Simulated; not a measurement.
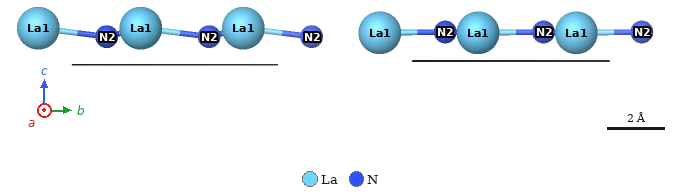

Two geometries of a slab of composition LaN (coarse preliminary run), drawn at one scale. One is the start of a relaxation, the other its converged end. A ball-and-stick model of the 2 × 2 repeat of the cell, outlined in the plane, without the vacuum, seen along the a axis.

Level of theory: DFT PBE+D3(BJ), scalar-relativistic, plane waves, PAW. Set-up: plane-wave cutoff 420 eV; k-point mesh 6 × 6 × 1; occupations gaussian; smearing width 0.1 eV; no spin polarisation; cell and atoms relaxed; force threshold 0.05 eV/Å; at most 80 steps.

Q: Which geometry has the lower energy?

A: The right one is the relaxed one. The energy falls by 0.267 eV per cell of the calculation in 5 accepted moves (7 points after the start). Largest force component: 0.82 eV/Å at the start, 0.00016 eV/Å at the end. At 2 points the geometry stayed and the basis and grid were re-selected for the new cell (energy shift of 2.9 meV per cell of the calculation at most each time). The largest moves relative to the cell and the layer's centre, 0.16 Å, are those of La1 and N2. La1 goes along the normal (−c). Largest moves by element: La 0.16 Å, N 0.16 Å. In the plane the drawn cell goes a 8.396 → 8.054 Å (−4.1 %), b 8.396 → 8.054 Å (−4.1 %). Near-neighbour distances that change, for instance: La1–N2 2.442 → 2.325 Å.

Cost: the PBE+D3(BJ) cell relaxation behind this (2 atoms in its input) took 25 s on 2 threads of Arm Neoverse V1, with a peak memory of 0.53 GiB. The command was `dft run input.yaml --threads 2 --pin off --max-ram 5632MiB --backend cpu --events-out ev --progress --plain --runs-dir out`. The host was shared, so the time is rough. The program was a development build.
